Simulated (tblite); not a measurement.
# Geometry relaxation of C$_{2}$H$_{5}$BFN

C$_{2}$H$_{5}$BFN, SMILES C=CB(N)F, computed with GFN2-xTB geometry optimisation, gas phase (tblite 0.8.0).

It belongs to a series of runs on one base structure; here: H on B replaced by vinyl.

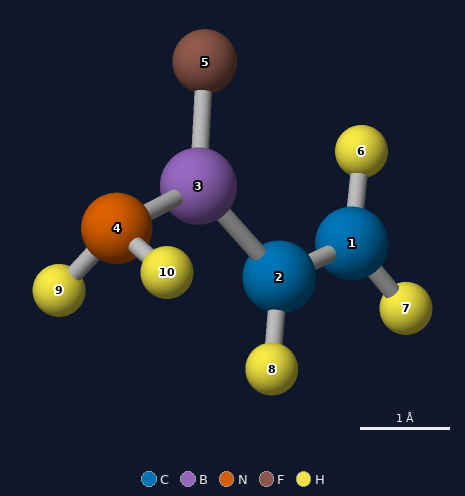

*The structure as given in the input (ball-and-stick view, seen at a tilt; atoms are numbered from 1 in the order of the input).*

Bond lengths as drawn: B–C 1.58 Å, B–F 1.45 Å, B–N 1.52 Å, C–C 1.32 Å, C–H 1.08 to 1.09 Å and H–N 1.03 to 1.06 Å.

### Results in brief

```csv
quantity,value
outcome,converged
total energy,−428.6872 eV
hardware,"1 CPU thread, shared host"
peak memory,0.18 GiB
```

### Input file
```
{"job": {"kind": "relax", "xc": "GFN2-xTB", "basis": "xTB"}, "charge": 0, "multiplicity": 1}
C     -1.808900    -0.181800     0.151500
C     -0.566100    -0.324100    -0.283100
B      0.645100     0.439900     0.392800
N      2.052700     0.251500    -0.135400
F      0.400900     1.346300     1.500100
H     -2.067300     0.484200     0.974100
H     -2.619300    -0.725300    -0.332800
H     -0.348400    -0.996300    -1.095800
H      2.273000    -0.779300    -0.056300
H      2.047200     0.489500    -1.137600
```

The first line tells a small driver script what to run in tblite; the rest is the geometry in Å.

Run as:
```bash
OMP_NUM_THREADS=1 python <driver script> task.json out
```

### Log
```
step      E/eV     max force
  0    -427.39117    3.235
  1    -427.62432    2.091
  2    -427.69125    2.338
  3    -427.73994    0.486
  4    -427.75115    0.352
  5    -427.76096    0.209
  6    -427.76333    0.209
  7    -427.76908    0.158
  8    -427.77223    0.201
  9    -427.77616    0.205
 10    -427.77987    0.216
 11    -427.78407    0.169
 12    -427.78705    0.134
 13    -427.78848    0.100
 14    -427.78929    0.098
 15    -427.79027    0.121
 16    -427.79140    0.111
 17    -427.79235    0.095
 18    -427.79297    0.080
 19    -427.79356    0.093
 20    -427.79453    0.123
 21    -427.79635    0.170
 22    -427.79965    0.225
 23    -427.80510    0.324
 24    -427.81324    0.533
 25    -427.83280    0.665
 26    -427.87360    0.876
 27    -427.95047    1.269
 28    -427.89069    2.826
 29    -428.07055    1.093
 30    -428.13863    1.155
 31    -428.22058    1.355
 32    -428.28380    0.853
 33    -428.38249    1.051
 34    -428.49149    1.758
 35    -428.53984    0.928
 36    -428.57180    0.323
 37    -428.58616    0.503
 38    -428.60007    0.425
 39    -428.62116    0.337
 40    -428.63248    0.317
 41    -428.64017    0.291
 42    -428.64729    0.272
 43    -428.65409    0.271
 44    -428.66296    0.259
 45    -428.67040    0.185
 46    -428.67579    0.248
 47    -428.67932    0.212
 48    -428.68208    0.115
 49    -428.68362    0.090
 50    -428.68446    0.071
 51    -428.68480    0.070
 52    -428.68500    0.073
 53    -428.68521    0.065
 54    -428.68537    0.036
 55    -428.68546    0.023
 56    -428.68551    0.023
 57    -428.68556    0.021
 58    -428.68561    0.017
 59    -428.68566    0.022
 60    -428.68569    0.025
 61    -428.68572    0.022
 62    -428.68576    0.013
 63    -428.68579    0.018
 64    -428.68582    0.018
 65    -428.68585    0.019
 66    -428.68589    0.022
 67    -428.68597    0.027
 68    -428.68609    0.030
 69    -428.68622    0.025
 70    -428.68630    0.020
 71    -428.68633    0.021
 72    -428.68636    0.022
 73    -428.68640    0.022
 74    -428.68647    0.021
 75    -428.68654    0.021
 76    -428.68660    0.024
 77    -428.68667    0.027
 78    -428.68674    0.025
 79    -428.68680    0.017
 80    -428.68685    0.018
 81    -428.68690    0.019
 82    -428.68696    0.027
 83    -428.68705    0.034
 84    -428.68714    0.029
 85    -428.68719    0.015
 86    -428.68721    0.004
```

### Trajectory as extended XYZ (Å, eV, eV/Å), 10 of the 87 frames kept, from step=0 to step=86
```
10
Properties=species:S:1:pos:R:3:forces:R:3 step=0 energy=-427.39117
C    -1.8089   -0.1818    0.1515   -0.7340  -0.0990  -0.0940
C    -0.5661   -0.3241   -0.2831    0.7820   0.7340   0.9000
B     0.6451    0.4399    0.3928    0.4030   1.2040   1.1230
N     2.0527    0.2515   -0.1354   -1.2170  -0.8900   0.3480
F     0.4009    1.3463    1.5001    0.6100  -2.0230  -2.4490
H    -2.0673    0.4842    0.9741    0.1240  -0.2820  -0.3310
H    -2.6193   -0.7253   -0.3328    0.0340   0.2100   0.2780
H    -0.3484   -0.9963   -1.0958   -0.0460  -0.0970  -0.1610
H     2.2730   -0.7793   -0.0563   -0.1410   1.5140  -0.2550
H     2.0472    0.4895   -1.1376    0.1870  -0.2720   0.6400
10
Properties=species:S:1:pos:R:3:forces:R:3 step=10 energy=-427.77987
C    -1.8462   -0.1809    0.1520    0.1020  -0.0230  -0.0430
C    -0.5856   -0.3162   -0.2579    0.0360   0.0320   0.0180
B     0.6495    0.4240    0.3673   -0.0800   0.0120   0.0080
N     2.0138    0.2494   -0.1170   -0.0640  -0.0260  -0.0160
F     0.4723    1.2550    1.3840   -0.0770  -0.0200   0.0100
H    -2.0958    0.4783    0.9730    0.0250  -0.0960  -0.1140
H    -2.6646   -0.7168   -0.3108    0.0320   0.0720   0.0730
H    -0.3667   -0.9869   -1.0887   -0.1880   0.0460   0.0950
H     2.3256   -0.7093   -0.0338    0.1090   0.0380  -0.0360
H     2.1066    0.5082   -1.0907    0.1040  -0.0360   0.0050
10
Properties=species:S:1:pos:R:3:forces:R:3 step=19 energy=-427.79356
C    -1.8564   -0.1736    0.1600    0.0470  -0.0130  -0.0230
C    -0.6040   -0.3195   -0.2690   -0.0190  -0.0050  -0.0200
B     0.6447    0.4056    0.3428   -0.0310  -0.0050   0.0070
N     2.0171    0.2512   -0.1216   -0.0020   0.0050  -0.0050
F     0.4475    1.2237    1.3700    0.0130  -0.0320   0.0010
H    -2.0996    0.4839    0.9812    0.0350  -0.0340  -0.0570
H    -2.6800   -0.7069   -0.2948    0.0000   0.0570   0.0730
H    -0.4373   -1.0017   -1.0964    0.0030   0.0040  -0.0210
H     2.4053   -0.6744   -0.0108   -0.0010   0.0190   0.0710
H     2.1714    0.5163   -1.0839   -0.0460   0.0050  -0.0250
10
Properties=species:S:1:pos:R:3:forces:R:3 step=29 energy=-428.07055
C    -1.8251   -0.1420    0.1264   -0.0660   0.2910   0.3430
C    -0.6831   -0.3435   -0.4904    0.9490   0.1670  -0.2310
B     0.5561    0.3069    0.2320    0.6840  -0.3510  -0.2130
N     1.9165    0.2751   -0.1545    0.0780  -0.4790  -0.2910
F     0.3573    0.8355    1.4378   -0.1560  -0.0310   0.4510
H    -1.7446    0.5394    0.9294   -0.5300   0.5360   0.7910
H    -2.7774   -0.5567   -0.0403   -0.7140  -0.5050  -0.4730
H    -0.5957   -1.0287   -1.3167    0.0540  -0.0130  -0.2000
H     2.6659   -0.1450    0.3854   -0.3460   0.7140   0.0640
H     2.1392    0.2637   -1.1317    0.0470  -0.3290  -0.2390
10
Properties=species:S:1:pos:R:3:forces:R:3 step=38 energy=-428.60007
C    -1.8852   -0.0969    0.1622    0.2690  -0.1710  -0.2810
C    -0.6999   -0.2700   -0.4183    0.0650  -0.0940  -0.0180
B     0.6188    0.2201    0.2467    0.0220   0.0540   0.1160
N     1.9118    0.1129   -0.2560    0.1740   0.2270   0.2890
F     0.5315    0.6803    1.5132    0.1340   0.0120  -0.0840
H    -1.9749    0.5402    1.0182   -0.0290   0.0470   0.2600
H    -2.7854   -0.5789   -0.1715   -0.1550   0.0580  -0.1920
H    -0.5992   -0.8839   -1.3076   -0.2290  -0.0200   0.0350
H     2.6586    0.3665    0.3786   -0.0230  -0.0210  -0.2550
H     2.2329   -0.0857   -1.1881   -0.2280  -0.0920   0.1320
10
Properties=species:S:1:pos:R:3:forces:R:3 step=48 energy=-428.68208
C    -1.8882   -0.1165    0.1439    0.0570  -0.0260  -0.0020
C    -0.6650   -0.3016   -0.3418   -0.0030  -0.0050  -0.0040
B     0.6457    0.2058    0.3459   -0.0550   0.0910  -0.0440
N     1.8990    0.1440   -0.2504   -0.0110  -0.0970  -0.0110
F     0.6039    0.7653    1.5675   -0.0500  -0.0350  -0.0320
H    -2.0511    0.4251    1.0604    0.0280  -0.0080   0.0520
H    -2.7726   -0.4957   -0.3440   -0.0180   0.0290  -0.0350
H    -0.5722   -0.8392   -1.2805    0.0310  -0.0040   0.0420
H     2.7188    0.4728    0.2284    0.0610   0.0270  -0.0060
H     2.0906   -0.2553   -1.1519   -0.0410   0.0280   0.0390
10
Properties=species:S:1:pos:R:3:forces:R:3 step=57 energy=-428.68556
C    -1.8824   -0.1193    0.1431   -0.0010   0.0050   0.0040
C    -0.6601   -0.3017   -0.3436    0.0030  -0.0100   0.0030
B     0.6418    0.2161    0.3477   -0.0020  -0.0080  -0.0040
N     1.8977    0.1335   -0.2406    0.0010  -0.0120  -0.0050
F     0.5838    0.7746    1.5671   -0.0050   0.0120  -0.0010
H    -2.0383    0.4101    1.0690    0.0090   0.0040   0.0090
H    -2.7707   -0.4798   -0.3526    0.0010  -0.0090  -0.0020
H    -0.5584   -0.8417   -1.2786    0.0000   0.0130  -0.0160
H     2.7283    0.4718    0.2145   -0.0040   0.0030   0.0020
H     2.0671   -0.2589   -1.1486   -0.0010   0.0010   0.0100
10
Properties=species:S:1:pos:R:3:forces:R:3 step=67 energy=-428.68597
C    -1.8801   -0.1233    0.1466    0.0010   0.0200  -0.0080
C    -0.6604   -0.3023   -0.3478    0.0020   0.0050  -0.0070
B     0.6410    0.2142    0.3454   -0.0110   0.0040  -0.0070
N     1.8998    0.1266   -0.2356   -0.0100   0.0030  -0.0080
F     0.5761    0.7854    1.5587    0.0010   0.0050   0.0040
H    -2.0298    0.4003    1.0763    0.0030  -0.0050   0.0260
H    -2.7714   -0.4759   -0.3489   -0.0080  -0.0140  -0.0050
H    -0.5648   -0.8280   -1.2915    0.0120  -0.0030  -0.0020
H     2.7270    0.4772    0.2156    0.0040  -0.0040   0.0130
H     2.0716   -0.2695   -1.1412    0.0070  -0.0100  -0.0060
10
Properties=species:S:1:pos:R:3:forces:R:3 step=76 energy=-428.68660
C    -1.8784   -0.1296    0.1527   -0.0080  -0.0010  -0.0070
C    -0.6635   -0.2915   -0.3592    0.0010   0.0010   0.0120
B     0.6367    0.2248    0.3341    0.0130   0.0080  -0.0050
N     1.9000    0.1198   -0.2335    0.0190   0.0010   0.0000
F     0.5694    0.8176    1.5373   -0.0110  -0.0040  -0.0010
H    -2.0197    0.3693    1.0981    0.0030   0.0010  -0.0100
H    -2.7722   -0.4782   -0.3409   -0.0180  -0.0150   0.0050
H    -0.5715   -0.8022   -1.3119    0.0000   0.0170   0.0070
H     2.7218    0.4700    0.2282    0.0110  -0.0020   0.0020
H     2.0865   -0.2954   -1.1275   -0.0100  -0.0060  -0.0020
10
Properties=species:S:1:pos:R:3:forces:R:3 step=86 energy=-428.68721
C    -1.8789   -0.1411    0.1571   -0.0010   0.0010   0.0000
C    -0.6648   -0.2693   -0.3666   -0.0020   0.0000   0.0020
B     0.6359    0.2474    0.3266    0.0010   0.0000   0.0000
N     1.9021    0.1104   -0.2285    0.0020  -0.0010  -0.0030
F     0.5656    0.8594    1.5198    0.0000  -0.0010  -0.0020
H    -2.0224    0.3402    1.1111    0.0030  -0.0010  -0.0020
H    -2.7702   -0.5033   -0.3321    0.0010   0.0000  -0.0020
H    -0.5713   -0.7608   -1.3290   -0.0010   0.0020   0.0030
H     2.7294    0.4488    0.2323   -0.0030   0.0000  -0.0010
H     2.0835   -0.3271   -1.1132   -0.0010   0.0010   0.0040
```

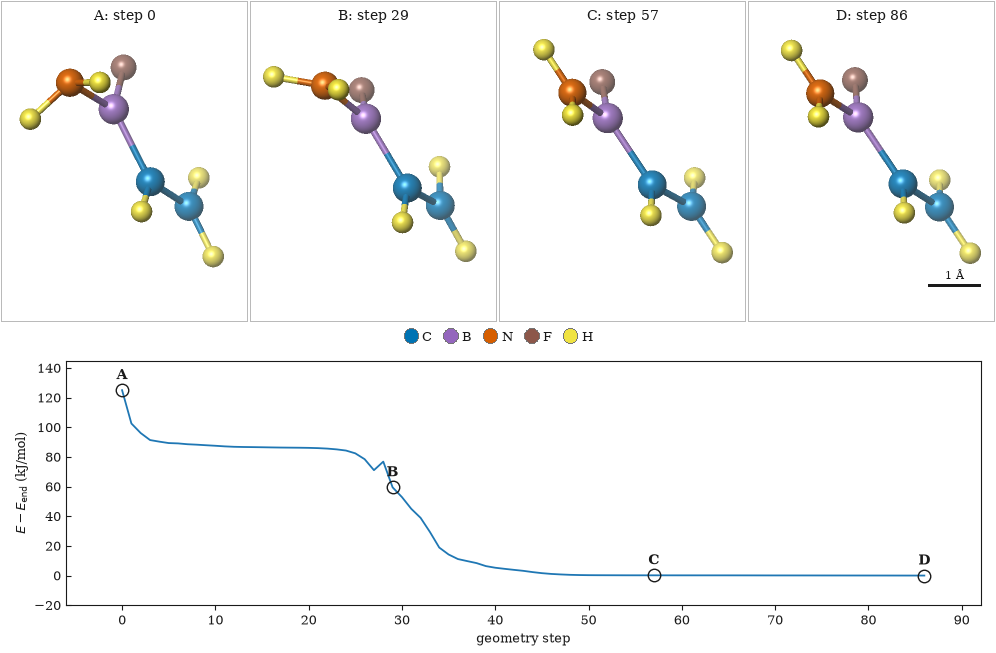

*Frames of the relaxation (ball-and-stick view, seen at a tilt) above the curves, on which the letters mark them (steps are counted from 0).*

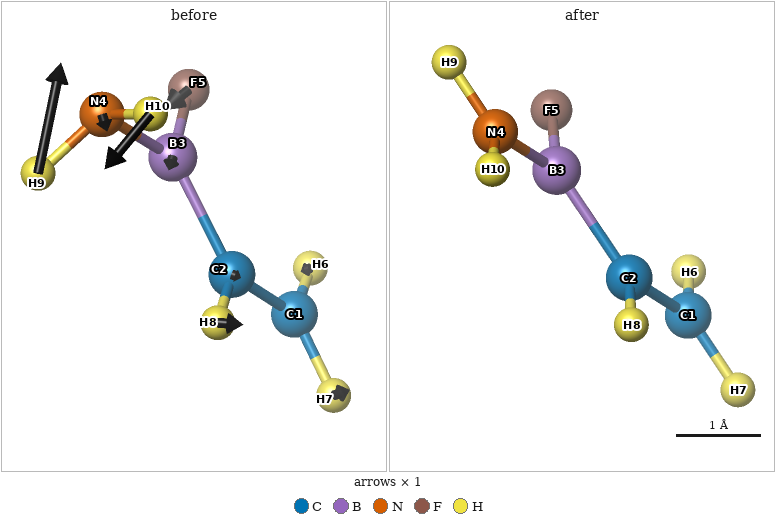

*Before (left) and after (right) the relaxation, at one scale (ball-and-stick view, seen at a tilt). The black arrows give the displacements, at true length.*

The largest move after the best rigid fit is that of H9, 1.38 Å. Largest moves by element: H 1.38 Å, F 0.41 Å, N 0.22 Å, B 0.18 Å, C 0.12 Å. Among the contacts that change: B3–N4 1.515 → 1.389 Å, B3–F5 1.452 → 1.343 Å, N4–H9 1.057 → 1.006 Å, N4–H10 1.030 → 1.003 Å. Among the angles that change: B3–N4–H10 107.8° → 124.1°, B3–N4–H9 106.8° → 122.2°, H9–N4–H10 107.4° → 113.7°. Over 86 geometry steps the energy falls by 125.0 kJ/mol. The largest force component goes from 2.4 to 0.004 eV/Å. (Atoms are counted from 1 in the order of the input.)

Time and hardware: the GFN2-xTB geometry optimisation behind this (10 atoms in its input) took 0.22 s (wall time) on one thread of Arm Neoverse V2. The machine was shared, so the time is rough.
